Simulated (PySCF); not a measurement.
# A workflow on CH4BClF− (SMILES [BH3-]C(F)Cl)

Aim: a transition-state search (HF-D3(BJ)/DZVP), then the energy, then a single-point energy (CCSD(T)/def2-mTZVPP) of CH4BClF−. The job is set up through a Python script.

Program for the calculation: PySCF 2.14.0.

### Step 1. The system as given

CH4BClF−: 8 atoms, total charge -1, spin state singlet. SMILES: `[BH3-]C(F)Cl`. The run starts from this shape.

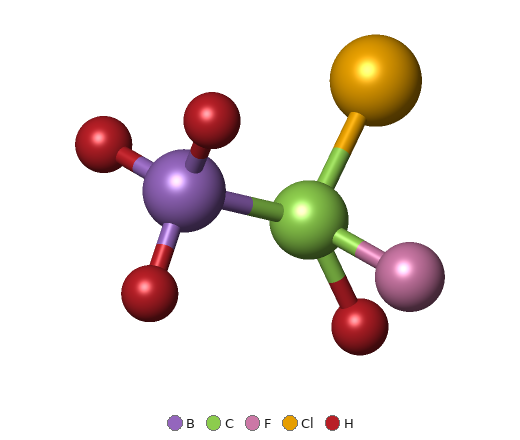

Viewed from a chosen angle; boron purple, carbon green, fluorine pink, chlorine amber, hydrogen red.

### Step 2. A saddle-point search at HF-D3(BJ)/DZVP (sfX2C, density fitting, max memory mb 1860) (run 1)

The input, geometry.xyz:

```xyz
8
CH4BClF
B     -0.430490     0.736530    -0.306590
C      0.310020    -0.577650     0.350740
F      1.435020    -0.294350     1.109120
Cl     0.866540    -1.783040    -0.862830
H      0.325490     1.326610    -1.037740
H     -0.763790     1.424300     0.635190
H     -1.404890     0.333770    -0.904890
H      0.429478    -0.996967     1.596704
```

The input, input.py:

```python
from pyscf import gto, scf
from pyscf.geomopt.geometric_solver import kernel as optimise

molecule = gto.Mole()
molecule.atom = 'geometry.xyz'
molecule.basis = 'dzvp'
molecule.charge = -1
molecule.spin = 0
molecule.verbose = 3
molecule.max_memory = 1860
molecule.build()

hf = scf.RHF(molecule)
hf = hf.x2c()
hf = hf.density_fit()
hf.disp = 'd3bj'
converged, mol_eq = optimise(hf, maxsteps=60, transition=True, hessian=True)
print('converged:', converged)
print(mol_eq.tostring())

hf.reset(mol_eq)
molecule = mol_eq
hf.kernel()
etot = hf.e_tot
print('E(%s) = %.9f' % ('HF', etot))
```

Launch:

```console
$ OMP_NUM_THREADS=1 python input.py
```

What it wrote:

```text
WARN: Even tempered Gaussians are generated as DF auxbasis for  H Cl B C F

converged SCF energy = -625.00027513536

WARN: DFTD3 does not support analytical Hessian, using finite difference

WARN: Mole.unit (angstrom) is changed to Bohr

maxiter                   60
transition                True
----------------------------------------------------------
 Transition state optimization requested.
Custom engine selected.
Requested bond order-based connectivity but it is not available in the current engine
Bonds will be generated from interatomic distances less than 1.20 times sum of covalent radii
Creating artificial bond to isolated atom: 8-2
24 internal coordinates being used (instead of 24 Cartesians)
Internal coordinate system (atoms numbered from 1):
Distance 1-2
Distance 1-5
Distance 1-6
Distance 1-7
Distance 2-3
Distance 2-4
Distance 2-8
Angle 2-1-5
Angle 2-1-6
Angle 2-1-7
Angle 5-1-6
Angle 5-1-7
Angle 6-1-7
Angle 1-2-3
Angle 1-2-8
Angle 3-2-4
Angle 3-2-8
Angle 4-2-8
Out-of-Plane 2-1-4-8
Dihedral 5-1-2-3
Dihedral 5-1-2-4
Dihedral 5-1-2-8
[... 38 lines left out ...]
converged SCF energy = -625.000275135329
[... 119 lines left out ...]
converged SCF energy = -625.031552163129
[... 174 lines left out ...]
converged SCF energy = -625.055148707904
[... 174 lines left out ...]
converged SCF energy = -625.067924855513
[... 85 lines left out ...]
Failed inverse iteration - checking coordinate system
[... 100 lines left out ...]
WARN: Even tempered Gaussians are generated as DF auxbasis for  H Cl B C F
[... 174 lines left out ...]
WARN: Even tempered Gaussians are generated as DF auxbasis for  H Cl B C F
[... 174 lines left out ...]
WARN: Even tempered Gaussians are generated as DF auxbasis for  H Cl B C F
[... 174 lines left out ...]
WARN: Even tempered Gaussians are generated as DF auxbasis for  H Cl B C F
[... 175 lines left out ...]
WARN: Even tempered Gaussians are generated as DF auxbasis for  H Cl B C F
[... 177 lines left out ...]
WARN: Even tempered Gaussians are generated as DF auxbasis for  H Cl B C F
[... 1 line left out ...]
converged SCF energy = -625.116049830501
--------------- DFsfX2C1eRHF_Scanner gradients ---------------
         x                y                z
0 B     0.0035984392     0.0012637688    -0.0033816452
1 C    -0.0013042675    -0.0052260272     0.0001965224
2 F     0.0010856062     0.0004977517    -0.0008243581
[... 4 lines of this table left out ...]
7 H     0.0010552862     0.0007286201     0.0007472591
----------------------------------------------
cycle 61: E = -625.116049831  dE = -3.41593e-06  norm(grad) = 0.00888479
Step   60 : Displace = 5.297e-03/9.177e-03 (rms/max) Trust = 5.285e-03 (x) Grad = 3.141e-03/5.390e-03 (rms/max) E (change) = -625.1160498305 (-1.034e-06) Quality = 0.737
Hessian Eigenvalues:  -2.437e-02  1.320e-02  3.160e-02  4.989e-02  5.000e-02  5.000e-02  5.003e-02
 5.056e-02  5.580e-02  9.369e-02  9.441e-02  1.173e-01    .....    4.193e-01  5.189e-01  6.907e-01
Maximum iterations reached (60); increase --maxiter for more
Geometry optimization failed to converge in 60 iterations
converged: False
B          -0.61565449        0.86192576       -0.17178520
C           0.22590277       -0.26065172        0.51568616
F           1.00547803        0.05016725        1.48263479
[... 4 lines of this table left out ...]
H           0.34910552       -1.30230063        0.28133103

WARN: Even tempered Gaussians are generated as DF auxbasis for  H Cl B C F

converged SCF energy = -625.116049830516
E(HF) = -625.116049831
```

It took 3.3 min on 1 thread of Arm Neoverse V2, shared host; peak memory 0.53 GiB.

No converged result was reached.

### Step 3. The energy at HF-D3(BJ)/DZVP (sfX2C, density fitting, max memory mb 1860) (run 4)

The input, input.xyz:

```xyz
8

B     -0.430490     0.736530    -0.306590
C      0.310020    -0.577650     0.350740
F      1.435020    -0.294350     1.109120
Cl     0.866540    -1.783040    -0.862830
H      0.325490     1.326610    -1.037740
H     -0.763790     1.424300     0.635190
H     -1.404890     0.333770    -0.904890
H     -0.337910    -1.166160     1.017020
```

The input, run.py:

```python
from pyscf import gto, scf

mol = gto.M(
    atom='input.xyz',
    charge=-1,
    basis='dzvp',
    verbose=3,
    spin=0,
    max_memory=1860,
)

mf = scf.RHF(mol)
mf = mf.x2c()
mf = mf.density_fit()
mf.disp = 'd3bj'
mf.kernel()

etot = mf.e_tot
print('E(%s) = %.9f' % ('HF', etot))
```

Launch:

```console
$ OMP_NUM_THREADS=1 python run.py
```

What it wrote:

```text
WARN: Even tempered Gaussians are generated as DF auxbasis for  Cl C B H F

converged SCF energy = -625.148141031181
E(HF) = -625.148141031
```

Wall time 1.2 s (1 thread of Arm Neoverse V2, shared host); peak memory 0.14 GiB.

### Step 4. A single-point energy at CCSD(T)/def2-mTZVPP (max memory mb 1860) (run 6)

The input, run.py:

```python
from pyscf import gto, scf, cc

mol = gto.M(
    atom=[
    ('B', (-0.430490, 0.736530, -0.306590)),
    ('C', (0.310020, -0.577650, 0.350740)),
    ('F', (1.435020, -0.294350, 1.109120)),
    ('Cl', (0.866540, -1.783040, -0.862830)),
    ('H', (0.325490, 1.326610, -1.037740)),
    ('H', (-0.763790, 1.424300, 0.635190)),
    ('H', (-1.404890, 0.333770, -0.904890)),
    ('H', (-0.337910, -1.166160, 1.017020)),
],
    verbose=4,
    max_memory=1860,
    basis='def2-mtzvpp',
    charge=-1,
)

hf = scf.RHF(mol)
hf.kernel()

mycc = cc.CCSD(hf, frozen=8)
mycc.kernel()
e_t = mycc.ccsd_t()
e_tot = mycc.e_tot + e_t
print('Final energy', e_tot)
hf.analyze()
```

Launch:

```console
$ OMP_NUM_THREADS=1 python run.py
```

What it wrote:

```text
PySCF version 2.14.0

[... 96 lines left out ...]
Two-electron Coulomb Energy =          444.831844468178247
[... 12 lines left out ...]
MO #10  energy= -0.940799294978554 occ= 2
[... 10 lines left out ...]
MO #21  energy= -0.216362245175677 occ= 2
[... 10 lines left out ...]
MO #32  energy= 0.58124779477559   occ= 0
[... 10 lines left out ...]
MO #43  energy= 0.907701532370183  occ= 0
[... 10 lines left out ...]
MO #54  energy= 1.36847194696497   occ= 0
[... 10 lines left out ...]
MO #65  energy= 1.94371011954793   occ= 0
[... 10 lines left out ...]
MO #76  energy= 2.40653457825631   occ= 0
[... 10 lines left out ...]
MO #87  energy= 2.95010851047937   occ= 0
[... 10 lines left out ...]
MO #98  energy= 3.8960079909571    occ= 0
[... 10 lines left out ...]
MO #109 energy= 58.9727531006112   occ= 0
[... 85 lines left out ...]
pop of  3 Cl 3dx2-y2      0.00154
pop of  3 Cl 4dxy         0.00013
pop of  3 Cl 4dyz         0.00010
pop of  3 Cl 4dz^2        0.00017
pop of  3 Cl 4dxz         0.00011
pop of  3 Cl 4dx2-y2      0.00012
pop of  4 H 1s            1.08342
pop of  4 H 2s            0.00127
pop of  4 H 2px           0.00039
pop of  4 H 2py           0.00026
pop of  4 H 2pz           0.00040
pop of  5 H 1s            1.09281
pop of  5 H 2s            0.00119
pop of  5 H 2px           0.00008
pop of  5 H 2py           0.00038
pop of  5 H 2pz           0.00055
pop of  6 H 1s            1.08973
pop of  6 H 2s            0.00109
pop of  6 H 2px           0.00066
pop of  6 H 2py           0.00009
pop of  6 H 2pz           0.00029
pop of  7 H 1s            0.92133
pop of  7 H 2s            0.00794
pop of  7 H 2px           0.00083
pop of  7 H 2py           0.00049
pop of  7 H 2pz           0.00077
 ** Mulliken atomic charges  **
charge of    0B =     -0.40638
charge of    1C =      0.25299
charge of    2F =     -0.39510
charge of    3Cl =     -0.24754
charge of    4H =     -0.08574
charge of    5H =     -0.09500
charge of    6H =     -0.09187
charge of    7H =      0.06864

WARN: System has nonzero charge -1; the dipole moment is origin-dependent.
Location of origin: [0. 0. 0.]

Dipole moment(X, Y, Z, Debye): -1.03174, -0.82047,  1.67723
```

Run time: 83 s. Hardware: 1 thread of Arm Neoverse V2, shared host; peak memory 0.81 GiB.

### Step 5. Summary of results

| quantity | value |
| --- | --- |
| run 4, HF-D3(BJ)/DZVP: total energy | -625.14814 Eh |
| run 4, HF-D3(BJ)/DZVP: HOMO energy | -5.91 eV |
| run 4, HF-D3(BJ)/DZVP: LUMO energy | 9.50 eV |
| run 4, HF-D3(BJ)/DZVP: HOMO–LUMO gap | 15.42 eV |
| run 4, HF-D3(BJ)/DZVP: dispersion energy | -105.78 kJ/mol |
| run 6, CCSD(T)/def2-mTZVPP: total energy | -624.58412 Eh |
| run 6, CCSD(T)/def2-mTZVPP: HOMO energy (Hartree–Fock orbitals) | -5.89 eV |
| run 6, CCSD(T)/def2-mTZVPP: LUMO energy (Hartree–Fock orbitals) | 8.79 eV |
| run 6, CCSD(T)/def2-mTZVPP: HOMO–LUMO gap (Hartree–Fock orbitals) | 14.68 eV |
| run 6, CCSD(T)/def2-mTZVPP: correlation energy (8 core orbitals frozen) | -696.0 mEh |
| run 6, CCSD(T)/def2-mTZVPP: (T) correction | -21.62 mEh |
| run 6, CCSD(T)/def2-mTZVPP: T1 diagnostic | 0.011 |
| run 1, HF-D3(BJ)/DZVP | no result (not converged) |

**Reading.** Mulliken charges (run 4, HF-D3(BJ)/DZVP) run from -0.42 on B1 to +0.15 on C2; they depend strongly on the basis. The triples (run 6, CCSD(T)/def2-mTZVPP) make up 3.1 % of the correlation energy. 1 of the 3 runs gave no usable result.
